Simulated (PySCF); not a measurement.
**CHS (thioformyl radical): RPA@PBE/STO-6G**

Aim: the energy change on altering one bond length of CHS (thioformyl radical) at RPA@PBE/STO-6G, from 2 runs. 

The calculation is run with PySCF 2.14.0.

### Step 1. The system as given

CHS has 3 atoms, charge 0, and is taken as a doublet. SMILES: `[CH]=S`. The shape is that of a GFN2-xTB optimisation.

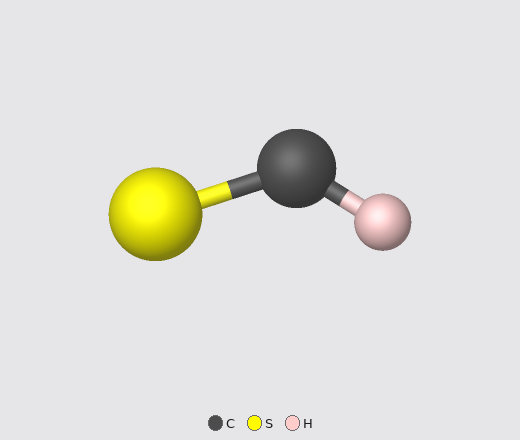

The structure, seen from a chosen angle (carbon dark grey, sulfur yellow, hydrogen pink).

### Step 2. The energy at RPA@PBE/STO-6G

File run.py:

```python
from pyscf import gto, dft
from pyscf.gw.urpa import URPA

mol = gto.M(
    atom='''
C       -0.162530       0.369280      -0.045900
S        1.131220      -0.233320       0.594460
H       -0.968690      -0.135960      -0.548560
''',
    max_memory=1860,
    basis='sto-6g',
    verbose=3,
    charge=0,
    spin=1,
)

myscf = dft.UKS(mol, xc='pbe')
myscf.conv_tol = 1e-10
myscf.grids.level = 5
myscf.kernel()
if not myscf.converged:
    myscf = myscf.newton().run(myscf.mo_coeff, myscf.mo_occ)

rpa = URPA(myscf, frozen=6)
rpa.kernel()
e_exx = myscf.to_hf().energy_tot(myscf.make_rdm1())
etot = e_exx + rpa.e_corr
print(f'total energy: {etot:.8f} hartree')
```

Launch:

```
$ OMP_NUM_THREADS=1 python run.py
```

Log:

```text
WARN: HOMO -0.115726841676734 >= LUMO -0.115726841676732

converged SCF energy = -435.061507561722  <S^2> = 0.75291984  2S+1 = 2.0029177

WARN: Even tempered Gaussians are generated as DF auxbasis for  H C S

E(URPA) = -434.576531838884  E_corr = -0.180462602108395  E_hf = -434.396069236775
total energy: -434.57784454 hartree
```

Run time: 2.9 s. Hardware: 1 thread of Arm Neoverse V1, shared host; peak memory 0.18 GiB.

### Step 3. The distorted shape at the same level

File input.py:

```python
from pyscf import gto, dft
from pyscf.gw.urpa import URPA

mol = gto.Mole()
mol.atom = '''
C      0.804897     0.975590     0.557314
S      2.098647     0.372990     1.197674
H     -0.968690    -0.135960    -0.548560
'''
mol.verbose = 3
mol.basis = 'sto-6g'
mol.max_memory = 1860
mol.spin = 1
mol.build()

myscf = dft.UKS(mol, xc='pbe')
myscf.conv_tol = 1e-10
myscf.grids.level = 5
myscf.kernel()
if not myscf.converged:
    myscf = myscf.newton().run(myscf.mo_coeff, myscf.mo_occ)

rpa = URPA(myscf, frozen=6)
rpa.kernel()
e_exx = myscf.to_hf().energy_tot(myscf.make_rdm1())
e_final = e_exx + rpa.e_corr
print('E(%s) = %.9f' % ('PBE', e_final))
```

Launch:

```
$ OMP_NUM_THREADS=1 python input.py
```

Log:

```text
converged SCF energy = -434.9515372441  <S^2> = 0.7563294  2S+1 = 2.0063194

WARN: Even tempered Gaussians are generated as DF auxbasis for  S H C

E(URPA) = -434.484769852934  E_corr = -0.201151610135874  E_hf = -434.283618242798
E(PBE) = -434.486441073
```

Wall time 3.3 s (1 thread of Arm Neoverse V1, shared host); peak memory 0.18 GiB.

### Step 4. Results

At RPA@PBE/STO-6G, 6 core orbitals frozen:

| quantity | value |
| --- | --- |
| first shape: total energy | -434.57784 Eh |
| first shape: dipole moment (PBE Kohn–Sham density) | 0.82 D |
| first shape: HOMO energy (PBE Kohn–Sham orbitals) (highest over α and β) | -0.98 eV |
| first shape: LUMO energy (PBE Kohn–Sham orbitals) (lowest over α and β) | 0.27 eV |
| first shape: RPA correlation energy (valence) | -180.5 mEh |
| first shape: ⟨S²⟩ | 0.753 |
| distorted shape: total energy | -434.48644 Eh |
| distorted shape: dipole moment (PBE Kohn–Sham density) | 1.58 D |
| distorted shape: HOMO energy (PBE Kohn–Sham orbitals) (highest over α and β) | -3.13 eV |
| distorted shape: LUMO energy (PBE Kohn–Sham orbitals) (lowest over α and β) | 0.38 eV |
| distorted shape: RPA correlation energy (valence) | -201.2 mEh |
| distorted shape: ⟨S²⟩ | 0.756 |
| energy change with the C1–H3 bond stretched from 1.076 to 2.367 Å | 2.487 eV |

What this shows: With the C1–H3 bond stretched from 1.076 to 2.367 Å the energy rises by 2.49 eV (240 kJ/mol). The first shape isn't relaxed at this level, so the change isn't measured from a minimum. Mulliken charges (first shape) of the mean-field density run from -0.26 on C1 to +0.19 on S2.
